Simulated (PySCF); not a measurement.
C5H10NO (doublet)

Input

```
{"job": {"kind": "epr", "basis": "pcH-1"}, "charge": 0, "multiplicity": 2}
C     -1.856957     1.299481     0.034578
C     -1.396029    -0.127451    -0.241641
C      0.040396    -0.346639     0.227693
C      0.458796    -1.840452     0.109341
N      1.597541    -2.253419    -0.012542
O      0.882118     0.465486    -0.530245
C      2.227963     0.425372    -0.150499
H     -1.865340     1.498669     1.104334
H     -1.186014     2.006011    -0.445927
H     -2.860693     1.451360    -0.353824
H     -2.053114    -0.833894     0.269935
H     -1.436836    -0.325295    -1.314237
H      0.134169    -0.110608     1.304732
H     -0.415211    -2.498862     0.172139
H      2.374379     0.805565     0.867727
H      2.779831     1.028980    -0.867315
H      2.568001    -0.632274    -0.184157
```

Command:

```sh
OMP_NUM_THREADS=1 python probes_run.py task.json out
```

Geometry: GFN2-xTB.

The calculation used UKS B3LYP, pcH-1 on C H N O, non-relativistic, mean-field spin-orbit, GIAO (PySCF 2.14.0, density-fitted response routines).

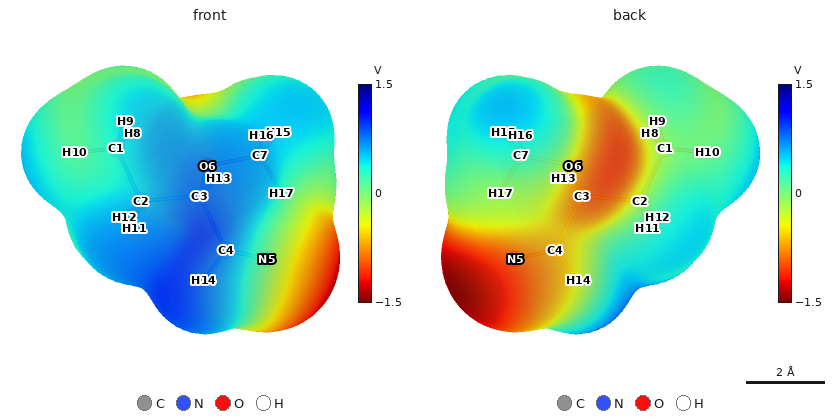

Figure 1. The electrostatic potential painted on the density surface at 0.001 e/bohr³, seen from the front and from behind; red is negative and blue positive.

Describe the electrostatic potential map.

Answer. The most negative region (about −1.5 V) lies over N5, the most positive (about +1.0 V) over C4, H11 and H14. N5 is the likeliest acceptor of a hydrogen bond.

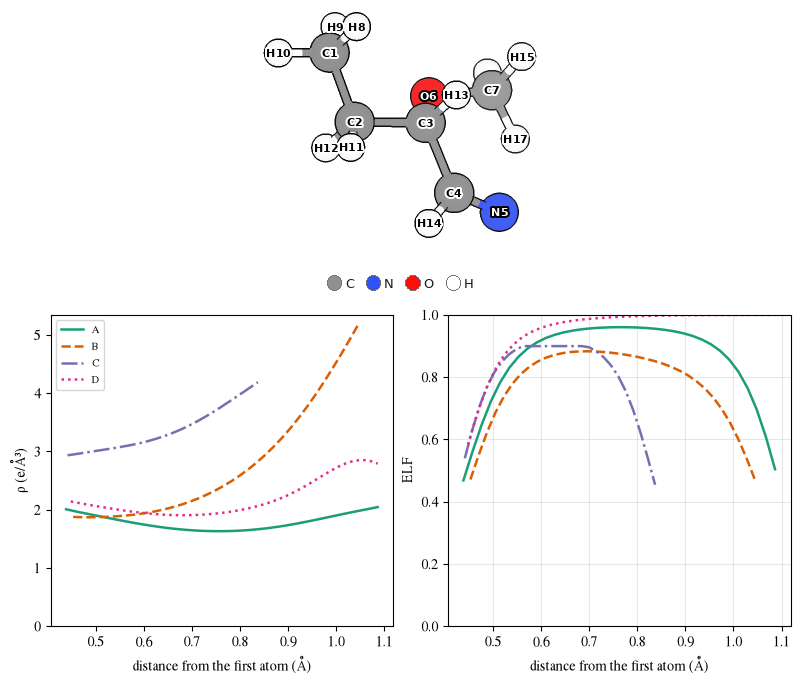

Figure 2. Total electron density and ELF along straight lines between neighbouring atoms. The curves leave out the atomic cores. The structure is drawn too.

Which curve belongs to which contact (C–C, C–H, C–N and C–O)? The first atom named is at distance zero.

Answer. Curve A: C–C (1.52 Å): ρ at the midpoint is about 1.6 e/Å³; the ELF peaks at about 0.95 between the atoms; a shared electron pair. Curve B: C–O (1.39 Å): ρ is about 2.1 e/Å³ halfway, with its minimum of 1.9 e/Å³ about 0.5 Å from C; the ELF peaks at about 0.90 between the atoms; a shared but strongly polarised pair. Curve C: C–N (1.22 Å): the density is about 3.2 e/Å³ at the midpoint; the ELF peaks at about 0.90 between the atoms (a short, multiple covalent bond). Curve D: C–H (1.09 Å): ρ is about 2 e/Å³ halfway; the ELF climbs to about 1 towards the hydrogen, as it does in any bond to H (a covalent bond by its length).

The PySCF run behind this (17 atoms in its input) took 57 s of wall time on one thread of Arm Neoverse V2, with a peak memory of 0.97 GiB. The host was shared with other jobs, which can slow a run.
